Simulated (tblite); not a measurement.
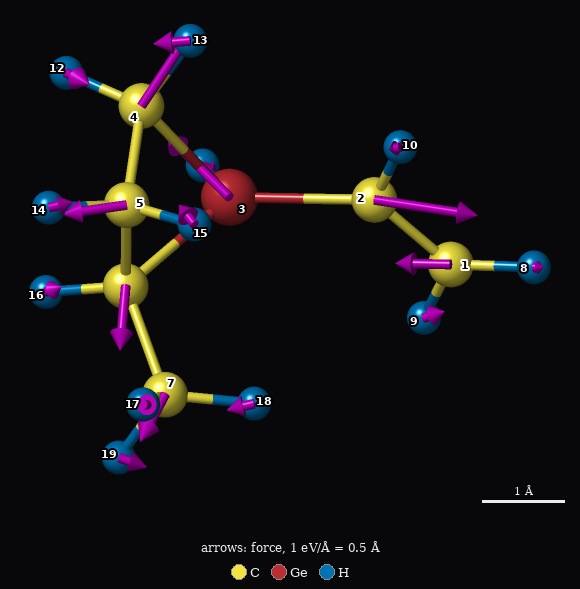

Starting geometry of C₆H₁₂Ge with the computed forces as purple arrows. The picture is a ball-and-stick view, seen at a tilt.

All numbers below come from GFN2-xTB geometry optimisation, gas phase in tblite 0.8.0. 

What follows when this structure is relaxed?

Answer. It isn't relaxed: the largest force vector, on the Ge atom, is 2.77 eV/Å. The final displacements have little in common with the starting forces (cosine between the two patterns 0.15). The energy falls by 19.3 kcal/mol in 159 geometry steps. The atom that moves furthest after the best rigid fit is an H atom (1.28 Å). Largest moves by element: H 1.28 Å, C 0.56 Å, Ge 0.10 Å. Near-neighbour distances that change, for instance: C–Ge 1.922 → 2.020 Å, C–Ge 1.869 → 1.961 Å, C–Ge 1.972 → 2.003 Å, C–H 1.117 → 1.087 Å. Among the angles between lasting bonds that change: C–Ge–H 108.2° → 119.2°, C–Ge–H 119.4° → 108.5°, Ge–C–H 112.5° → 120.6°. Among other motions, torsion angles change about C–Ge by about 50°, C–C by about 35°. The run took 5.3 s on 1 thread of Intel(R) Xeon(R) Processor @ 2.50GHz, with other jobs on the host.
